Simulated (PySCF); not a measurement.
## Geometry relaxation, with input and output: HCl

The run: geometry relaxation of HCl. Method and program: RKS PBE0-D4/def2-TZVP, density fitting (PySCF 2.14.0).

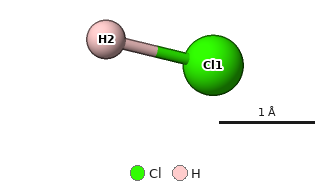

Fig. 1: The input geometry (ball-and-stick view, seen at an oblique angle; atoms are numbered from 1 in the order of the input). Bond lengths as drawn: Cl–H 1.28 Å.

### Input file
```python
import json, numpy as np
from pyscf import gto, scf, dft, mp, cc
EV, BOHR = 27.211386245988, 0.529177210903
mol = gto.M(atom="""
Cl 2.708564 -1.143592 -1.404186
H 1.959561 -0.913450 -0.386132
""", basis="def2-tzvp", charge=0, spin=0, max_memory=7225, verbose=0)
def mean_field(mol, dm=None):
    mf = dft.RKS(mol, xc="pbe0").density_fit()
    mf.conv_tol = 1e-9; mf.grids.level = 4
    mf.kernel(dm0=dm)
    if not mf.converged: mf = mf.newton().run(mf.mo_coeff, mf.mo_occ)
    assert mf.converged
    return mf
def d4(mol):
    from pyscf.dispersion.dftd4 import DFTD4Dispersion
    real = gto.M(atom=[(mol.atom_pure_symbol(i), mol.atom_coord(i)) for i in range(2)], unit='B', charge=mol.charge, spin=None, basis='def2-svp', verbose=0)
    r = DFTD4Dispersion(real, xc="pbe0", atm=True).get_dispersion(grad=True); return r["energy"], r["gradient"]
def energy_and_gradient(mol, dm=None):
    mf = mean_field(mol, dm); e, g = d4(mol)
    return mf, (mf.e_tot + e) * EV, (mf.nuc_grad_method().kernel()[:2] + g) * EV / BOHR
out = {}
# rational-function steps on a BFGS-updated Hessian; the first Hessian (eV/A^2) comes from GFN2-xTB
H = np.load("h0.npy"); x = mol.atom_coords(unit="A").ravel(); dm = old = None; trust = 0.2; steps = []
for it in range(90):
    mol.set_geom_(x.reshape(-1, 3), unit="A"); mf, e, g = energy_and_gradient(mol, dm); g = g.ravel(); dm = mf.make_rdm1()
    print(f"relax step {it + 1}: E = {e:.6f} eV, largest force component {abs(g).max():.4f} eV/A", flush=True); steps.append([e, x.reshape(-1, 3).tolist(), (-g).reshape(-1, 3).tolist()])
    if abs(g).max() < 0.008: out['converged'] = True; break
    if old is not None:
        s, z = x - old[0], g - old[1]
        if s @ z > 1e-8: H = H + np.outer(z, z) / (s @ z) - np.outer(H @ s, H @ s) / (s @ H @ s)
        trust = max(0.03, trust / 2) if e > old[2] + 1e-4 else min(0.35, trust * 1.3)
    w, V = np.linalg.eigh(H); w = np.maximum(abs(w), 0.08); f = V.T @ g; M = np.diag(np.append(w, 0.0)); M[-1, :-1] = M[:-1, -1] = f
    dx = V @ (-f / (w - np.linalg.eigvalsh(M)[0])); big = np.linalg.norm(dx.reshape(-1, 3), axis=1).max(); dx *= min(1, trust / big)
    old = (x, g, e); x = x + dx
out.update(energy=e, forces=steps[-1][2], positions=steps[-1][1], steps=steps)
out['s2'] = mf.spin_square()[0]; out['nelec'] = mol.nelec
print(f"Total energy {out['energy']:.6f} eV, <S^2> {out['s2']:.4f}")
json.dump(out, open("out.json", "w"), default=float)
```

Machine: 4 threads of Arm Neoverse V2, 23 GiB of memory available, shared host.

Run as:
```bash
OMP_NUM_THREADS=4 python run.py
```

### What the program printed
```
relax step 1: E = -12535.321022 eV, largest force component 0.1468 eV/A
relax step 2: E = -12535.321444 eV, largest force component 0.0700 eV/A
relax step 3: E = -12535.321563 eV, largest force component 0.0011 eV/A
```

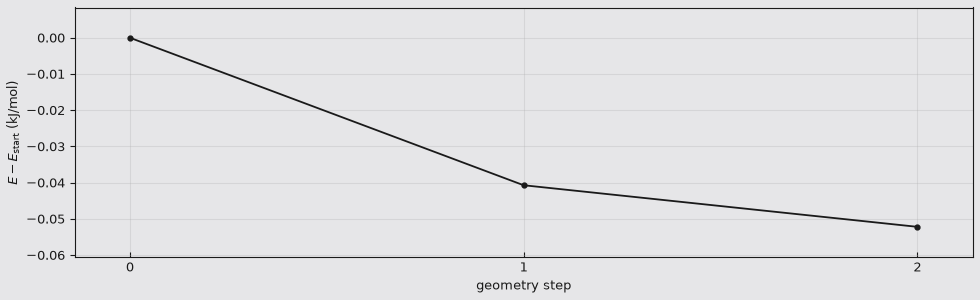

Fig. 2: Progress of the relaxation, step by step (the first geometry is step 0 here and step 1 in the log). The atoms keep their places after the best rigid fit (all moves are under 0.005 Å). Among the contacts that change: Cl1–H2 1.285 → 1.279 Å. Over 2 geometry steps the energy falls by 0.05 kJ/mol. The largest force component goes from 0.15 to 0.0011 eV/Å. (Atoms are counted from 1 in the order of the input.)

```
Total energy -12535.321563 eV, <S^2> 0.0000
```

### Trajectory as extended XYZ (Å, eV, eV/Å), 3 frames, from step=1 to step=3
```
2
Properties=species:S:1:pos:R:3:forces:R:3 step=1 energy=-12535.32102
Cl    2.7086   -1.1436   -1.4042   -0.1080   0.0332   0.1468
H     1.9596   -0.9134   -0.3861    0.1080  -0.0332  -0.1468
2
Properties=species:S:1:pos:R:3:forces:R:3 step=2 energy=-12535.32144
Cl    2.7061   -1.1428   -1.4006    0.0515  -0.0158  -0.0699
H     1.9619   -0.9141   -0.3894   -0.0515   0.0158   0.0700
2
Properties=species:S:1:pos:R:3:forces:R:3 step=3 energy=-12535.32156
Cl    2.7069   -1.1430   -1.4016   -0.0008   0.0003   0.0011
H     1.9611   -0.9139   -0.3882    0.0008  -0.0002  -0.0011
```

### Key numbers

- outcome: converged
- total energy: −12535.3216 eV
- largest force (length of the vector) at the end: 0.001 eV/Å
- wall time: 1.8 s (CPU time 4 s)
- peak memory: 0.35 GiB
